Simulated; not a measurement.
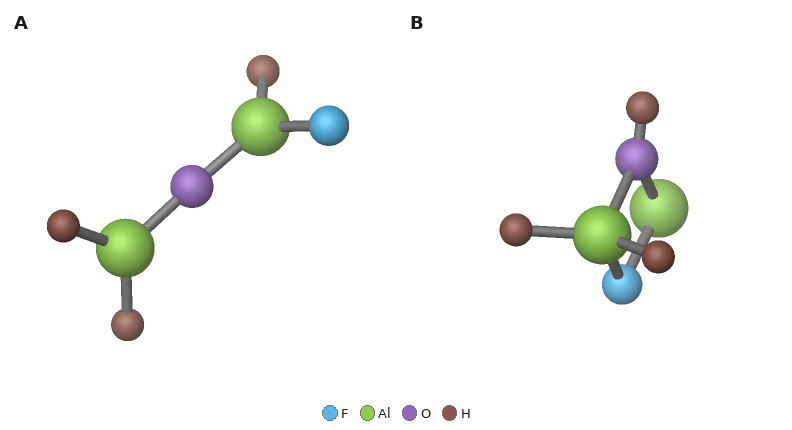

2 stationary structures of one formula. Geometries: PBE0-D4/def2-TZVP. Electronic energies: RHF-CCSD(T) (frozen core)/def2-TZVPP, without zero-point energy. No frequency run is at hand to confirm each as a minimum. Each is one conformer, not always the lowest.

> Which structure is the most stable?

A is lowest; B lies 13.7 kcal/mol above it (Cs).

Give E(B) − E(A) in kcal/mol at these levels too: B3LYP-D4/def2-TZVPP; r2SCAN-D4/def2-TZVPP; PBE0-D4/def2-TZVP; PBE-D4/def2-TZVPP; ωB97M-V/def2-TZVPP; RHF-CCSD(T) (frozen core)/def2-TZVPP; PBE0-D4/def2-TZVPP.

| level | E(B) − E(A) (kcal/mol) |
| --- | --- |
| B3LYP-D4/def2-TZVPP | +14.2 |
| r2SCAN-D4/def2-TZVPP | +15.9 |
| PBE0-D4/def2-TZVP | +12.8 |
| PBE-D4/def2-TZVPP | +11.0 |
| ωB97M-V/def2-TZVPP | +11.1 |
| RHF-CCSD(T) (frozen core)/def2-TZVPP | +13.7 |
| PBE0-D4/def2-TZVPP | +11.9 |

Time and hardware: 14 timed runs behind this (inputs of 7 atoms) needed 1.9 s to 1.8 min of wall time each (median 4.8 s), on 2 threads of Arm Neoverse V2. The hosts were shared, so the times are rough. The program was a development build.
